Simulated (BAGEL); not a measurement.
# RI-MP2/cc-pVDZ (density fitting with qzvpp-jkfit) run of C4H4Al− (SMILES C#[C][AlH2-][C]#C)

What is the energy change on altering one bond length of C4H4Al− at RI-MP2/cc-pVDZ (density fitting with qzvpp-jkfit)? 

The results are computed with BAGEL 1.2.2.

6 further runs of the same task are left out: 6 that didn't finish.

**1. The molecule**

C4H4Al− has 9 atoms, charge -1, and is taken as a singlet. SMILES: `C#[C][AlH2-][C]#C`. The shape comes from GFN2-xTB, which is rough for such elements, and wasn't checked as a minimum.

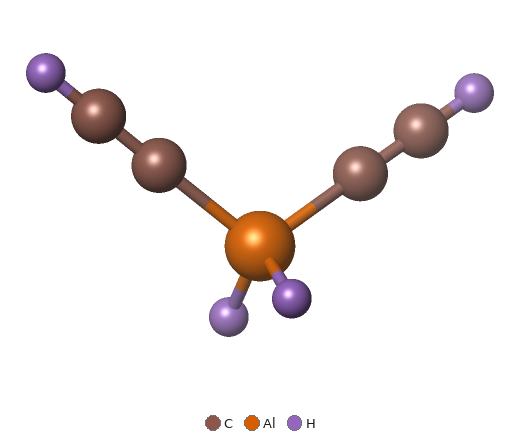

Viewed from a chosen angle; carbon brown, aluminium orange, hydrogen purple.

**2. The energy at RI-MP2/cc-pVDZ (density fitting with qzvpp-jkfit)**

mp2.json reads:

```json
{ "bagel": [

{
  "title": "molecule",
  "basis": "cc-pvdz.json",
  "df_basis": "qzvpp-jkfit",
  "angstrom": "true",
  "geometry": [
    { "atom": "C", "xyz": [       2.315700,      -0.126510,       1.495530 ] },
    { "atom": "C", "xyz": [       1.529280,      -0.208520,       0.577820 ] },
    { "atom": "Al", "xyz": [       0.213810,      -0.336960,      -0.936580 ] },
    { "atom": "C", "xyz": [      -1.580070,       0.311780,      -0.303310 ] },
    { "atom": "C", "xyz": [      -2.668420,       0.690800,       0.070020 ] },
    { "atom": "H", "xyz": [       3.002730,      -0.051650,       2.301140 ] },
    { "atom": "H", "xyz": [       0.715230,       0.569300,      -2.177270 ] },
    { "atom": "H", "xyz": [       0.091940,      -1.872170,      -1.428600 ] },
    { "atom": "H", "xyz": [      -3.620210,       1.023930,       0.401240 ] }
  ]
},

{ "title": "hf", "charge": -1 },

{ "title": "mp2", "charge": -1, "ncore": 9 }

]}
```

The basis set cc-pVDZ is read from a file made from the Basis Set Exchange's data (not shown).

On the command line:

```
$ BAGEL_NUM_THREADS=1 BAGEL mp2.json > mp2.out
```

The log of the run:

```text
* using 1 threads per process

  ===============================================================
  ===============================================================

  *** Geometry ***

  { "atom" : "C", "xyz" : [      4.376039,     -0.239069,      2.826142 ] },
  { "atom" : "C", "xyz" : [      2.889920,     -0.394046,      1.091922 ] },
  { "atom" : "Al", "xyz" : [      0.404042,     -0.636762,     -1.769880 ] },
  { "atom" : "C", "xyz" : [     -2.985900,      0.589179,     -0.573173 ] },
  { "atom" : "C", "xyz" : [     -5.042583,      1.305423,      0.132319 ] },
  { "atom" : "H", "xyz" : [      5.674337,     -0.097604,      4.348524 ] },
  { "atom" : "H", "xyz" : [      1.351589,      1.075821,     -4.114444 ] },
  { "atom" : "H", "xyz" : [      0.173741,     -3.537889,     -2.699663 ] },
  { "atom" : "H", "xyz" : [     -6.841205,      1.934947,      0.758234 ] },

  Number of auxiliary basis functions:      500

  Since a DF basis is specified, we compute 2- and 3-index integrals:
    o Being stored without compression. Storage requirement is 0.035 GB

  Number of basis functions:       94
  Number of electrons      :       41

    * METHOD: MOLECULE                             0.27

  *** RHF ***

  === Nuclear Repulsion ===
   147.2477903932

      * DIIS with orbital gradients will be used.

  === RHF iteration (cc-pvdz.json) ===
      0       -395.49367323          0.01364097           0.07
      1       -395.63472559          0.00587036           0.07
      2       -395.65513403          0.00172934           0.07
      3       -395.65700762          0.00093186           0.07
      4       -395.65753653          0.00004801           0.07
      5       -395.65754045          0.00001301           0.07
      6       -395.65754072          0.00000281           0.07
      7       -395.65754072          0.00000056           0.07
      8       -395.65754073          0.00000031           0.07
      9       -395.65754073          0.00000020           0.07
     10       -395.65754073          0.00000009           0.07
     11       -395.65754073          0.00000003           0.07
     12       -395.65754073          0.00000001           0.07
    * SCF iteration converged.

    * Permanent dipole moment:
           (    0.259498,    -0.420083,    -1.163179) a.u.

    * METHOD: HF                                   1.13

  *** RHF ***

  === Nuclear Repulsion ===
   147.2477903932

      * DIIS with orbital gradients will be used.

  === RHF iteration (cc-pvdz.json) ===
      0       -395.65754073          0.00000001           0.07
    * SCF iteration converged.

    * Permanent dipole moment:
           (    0.259498,    -0.420083,    -1.163178) a.u.

  === DF-MP2 calculation ===

    * freezing 9 orbitals
    * 3-index integral transformation done
    * assembly done

      MP2 correlation energy:   -0.5755329248      0.05

      MP2 total energy:       -396.2330736505

    * METHOD: MP2                                  0.21

  ===============================================================
```

Wall time 1.8 s (1 thread of Arm Neoverse V1, shared host); peak memory 0.14 GiB.

**3. The distorted shape at the same level**

job.json reads:

```json
{ "bagel": [

{
  "title": "molecule",
  "basis": "cc-pvdz.json",
  "df_basis": "qzvpp-jkfit",
  "angstrom": true,
  "geometry": [
    { "atom": "C", "xyz": [       3.077101,      -0.393003,       1.230565 ] },
    { "atom": "C", "xyz": [       2.290681,      -0.475013,       0.312855 ] },
    { "atom": "Al", "xyz": [       0.975211,      -0.603453,      -1.201545 ] },
    { "atom": "C", "xyz": [      -0.818669,       0.045287,      -0.568275 ] },
    { "atom": "C", "xyz": [      -1.907019,       0.424307,      -0.194945 ] },
    { "atom": "H", "xyz": [       3.764131,      -0.318143,       2.036175 ] },
    { "atom": "H", "xyz": [       1.476631,       0.302807,      -2.442235 ] },
    { "atom": "H", "xyz": [       0.853341,      -2.138663,      -1.693565 ] },
    { "atom": "H", "xyz": [      -3.620210,       1.023930,       0.401240 ] }
  ]
},

{ "title": "hf", "charge": -1 },

{ "title": "mp2", "charge": -1, "ncore": 9 }

]}
```

The basis set cc-pVDZ is read from a file made from the Basis Set Exchange's data (not shown).

On the command line:

```
$ BAGEL_NUM_THREADS=1 BAGEL job.json > job.out
```

The log of the run:

```text
* using 1 threads per process

  ===============================================================
  ===============================================================

  *** Geometry ***

  { "atom" : "C", "xyz" : [      5.814878,     -0.742668,      2.325431 ] },
  { "atom" : "C", "xyz" : [      4.328760,     -0.897644,      0.591210 ] },
  { "atom" : "Al", "xyz" : [      1.842882,     -1.140361,     -2.270591 ] },
  { "atom" : "C", "xyz" : [     -1.547060,      0.085580,     -1.073884 ] },
  { "atom" : "C", "xyz" : [     -3.603744,      0.801824,     -0.368393 ] },
  { "atom" : "H", "xyz" : [      7.113177,     -0.601203,      3.847813 ] },
  { "atom" : "H", "xyz" : [      2.790428,      0.572222,     -4.615155 ] },
  { "atom" : "H", "xyz" : [      1.612581,     -4.041487,     -3.200374 ] },
  { "atom" : "H", "xyz" : [     -6.841205,      1.934947,      0.758234 ] },

  Number of auxiliary basis functions:      500

  Since a DF basis is specified, we compute 2- and 3-index integrals:
    o Being stored without compression. Storage requirement is 0.035 GB

  Number of basis functions:       94
  Number of electrons      :       41

    * METHOD: MOLECULE                             0.27

  *** RHF ***

  === Nuclear Repulsion ===
   145.1016063326

      * DIIS with orbital gradients will be used.

  === RHF iteration (cc-pvdz.json) ===
      0       -395.26276161          0.01512957           0.07
      1       -395.42788999          0.00865374           0.07
      2       -395.48354386          0.00233203           0.07
      3       -395.48813251          0.00115721           0.07
      4       -395.48930627          0.00026925           0.07
      5       -395.48941304          0.00010261           0.07
      6       -395.48942890          0.00003813           0.07
      7       -395.48943123          0.00001392           0.07
      8       -395.48943135          0.00000453           0.07
      9       -395.48943137          0.00000177           0.07
     10       -395.48943137          0.00000118           0.07
     11       -395.48943137          0.00000031           0.07
     12       -395.48943137          0.00000015           0.07
     13       -395.48943137          0.00000009           0.07
     14       -395.48943137          0.00000004           0.07
     15       -395.48943137          0.00000002           0.07
     16       -395.48943137          0.00000001           0.07
    * SCF iteration converged.

    * Permanent dipole moment:
           (    0.161487,    -0.389744,    -1.143107) a.u.

    * METHOD: HF                                   1.36

  *** RHF ***

  === Nuclear Repulsion ===
   145.1016063326

      * DIIS with orbital gradients will be used.

  === RHF iteration (cc-pvdz.json) ===
      0       -395.48943137          0.00000001           0.07
    * SCF iteration converged.

    * Permanent dipole moment:
           (    0.161486,    -0.389743,    -1.143107) a.u.

  === DF-MP2 calculation ===

    * freezing 9 orbitals
    * 3-index integral transformation done
    * assembly done

      MP2 correlation energy:   -0.5979194730      0.05

      MP2 total energy:       -396.0873508467

    * METHOD: MP2                                  0.21

  ===============================================================
```

It took 2 s on 1 thread of Arm Neoverse V1, shared host; peak memory 0.14 GiB.

**4. What came out**

At RI-MP2/cc-pVDZ (density fitting with qzvpp-jkfit), 9 core orbitals frozen:

| quantity | value |
| --- | --- |
| first shape: total energy | -396.23307 Eh |
| first shape: correlation energy (9 core orbitals frozen) | -575.5 mEh |
| distorted shape: total energy | -396.08735 Eh |
| distorted shape: correlation energy (9 core orbitals frozen) | -597.9 mEh |
| energy change with the C5–H9 bond stretched from 1.061 to 1.910 Å | 3.965 eV |

With the C5–H9 bond stretched from 1.061 to 1.910 Å the energy rises by 3.97 eV (383 kJ/mol). The first shape isn't relaxed at this level, so the change isn't measured from a minimum.
